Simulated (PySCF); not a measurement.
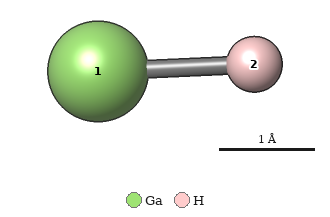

Fig. 1: The structure as given in the input (ball-and-stick view, seen at a tilt; atoms are numbered from 1 in the order of the input). Sticks mark near contacts.

# Run report: GaH, geometry relaxation

- system: GaH
- method: RKS PBE0-D4/def2-TZVP, density fitting (PySCF 2.14.0)

### Input
```python
import json, numpy as np
from pyscf import gto, scf, dft, mp, cc
EV, BOHR = 27.211386245988, 0.529177210903
mol = gto.M(atom="""
Ga -1.052014 -0.148473 0.487974
H -2.547513 -0.364247 1.169138
""", basis="def2-tzvp", charge=0, spin=0, max_memory=8670, verbose=0)
def mean_field(mol, dm=None):
    mf = dft.RKS(mol, xc="pbe0").density_fit()
    mf.conv_tol = 1e-9; mf.grids.level = 4
    mf.kernel(dm0=dm)
    if not mf.converged: mf = mf.newton().run(mf.mo_coeff, mf.mo_occ)
    assert mf.converged
    return mf
def d4(mol):
    from pyscf.dispersion.dftd4 import DFTD4Dispersion
    real = gto.M(atom=[(mol.atom_pure_symbol(i), mol.atom_coord(i)) for i in range(2)], unit='B', charge=mol.charge, spin=None, basis='def2-svp', verbose=0)
    r = DFTD4Dispersion(real, xc="pbe0", atm=True).get_dispersion(grad=True); return r["energy"], r["gradient"]
def energy_and_gradient(mol, dm=None):
    mf = mean_field(mol, dm); e, g = d4(mol)
    return mf, (mf.e_tot + e) * EV, (mf.nuc_grad_method().kernel()[:2] + g) * EV / BOHR
out = {}
# rational-function steps on a BFGS-updated Hessian; the first Hessian (eV/A^2) comes from GFN2-xTB
H = np.load("h0.npy"); x = mol.atom_coords(unit="A").ravel(); dm = old = None; trust = 0.2; steps = []
for it in range(90):
    mol.set_geom_(x.reshape(-1, 3), unit="A"); mf, e, g = energy_and_gradient(mol, dm); g = g.ravel(); dm = mf.make_rdm1()
    print(f"relax step {it + 1}: E = {e:.6f} eV, largest force component {abs(g).max():.4f} eV/A", flush=True); steps.append([e, x.reshape(-1, 3).tolist(), (-g).reshape(-1, 3).tolist()])
    if abs(g).max() < 0.008: out['converged'] = True; break
    if old is not None:
        s, z = x - old[0], g - old[1]
        if s @ z > 1e-8: H = H + np.outer(z, z) / (s @ z) - np.outer(H @ s, H @ s) / (s @ H @ s)
        trust = max(0.03, trust / 2) if e > old[2] + 1e-4 else min(0.35, trust * 1.3)
    w, V = np.linalg.eigh(H); w = np.maximum(abs(w), 0.08); f = V.T @ g; M = np.diag(np.append(w, 0.0)); M[-1, :-1] = M[:-1, -1] = f
    dx = V @ (-f / (w - np.linalg.eigvalsh(M)[0])); big = np.linalg.norm(dx.reshape(-1, 3), axis=1).max(); dx *= min(1, trust / big)
    old = (x, g, e); x = x + dx
out.update(energy=e, forces=steps[-1][2], positions=steps[-1][1], steps=steps)
out['s2'] = mf.spin_square()[0]; out['nelec'] = mol.nelec
print(f"Total energy {out['energy']:.6f} eV, <S^2> {out['s2']:.4f}")
json.dump(out, open("out.json", "w"), default=float)
```

Run on 4 threads of Arm Neoverse V1, 23 GiB of memory available, shared host.

Command:
```bash
OMP_NUM_THREADS=4 python run.py
```

### Output
```
relax step 1: E = -52386.231041 eV, largest force component 0.2146 eV/A
relax step 2: E = -52386.233735 eV, largest force component 0.0462 eV/A
relax step 3: E = -52386.233877 eV, largest force component 0.0023 eV/A
```

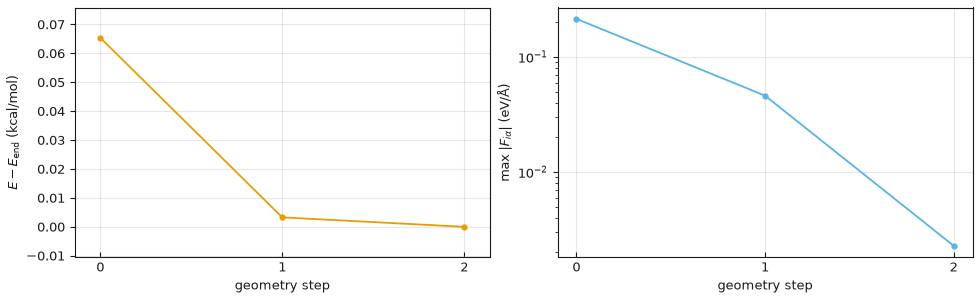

Fig. 2: Progress of the relaxation, step by step (the first geometry is step 0 here and step 1 in the log). After 2 geometry steps the energy has fallen by 0.07 kcal/mol. The largest force component goes from 0.21 to 0.0023 eV/Å. The largest moves after the best rigid fit, 0.012 Å, are those of Ga1 and H2. By element the largest moves are H 0.012 Å, Ga 0.012 Å. Distances before and after: Ga1–H2 1.657 → 1.682 Å. (Atoms are counted from 1 in the order of the input.)

```
Total energy -52386.233877 eV, <S^2> 0.0000
```

### Trajectory as extended XYZ (Å, eV, eV/Å), 3 frames, from step=1 to step=3
```
2
Properties=species:S:1:pos:R:3:forces:R:3 step=1 energy=-52386.23104
Ga   -1.0520   -0.1485    0.4880    0.2146   0.0310  -0.0978
H    -2.5475   -0.3642    1.1691   -0.2146  -0.0310   0.0977
2
Properties=species:S:1:pos:R:3:forces:R:3 step=2 energy=-52386.23374
Ga   -1.0386   -0.1466    0.4818   -0.0462  -0.0067   0.0210
H    -2.5610   -0.3663    1.1752    0.0461   0.0066  -0.0210
2
Properties=species:S:1:pos:R:3:forces:R:3 step=3 energy=-52386.23388
Ga   -1.0410   -0.1470    0.4829   -0.0023  -0.0003   0.0010
H    -2.5586   -0.3660    1.1741    0.0023   0.0003  -0.0010
```

### Results in brief

```tsv
quantity	value
outcome	converged
total energy	−52386.2339 eV
largest force (length of the vector) at the end	0.003 eV/Å
wall time	3.4 s (CPU time 8.7 s)
peak memory	0.42 GiB
```
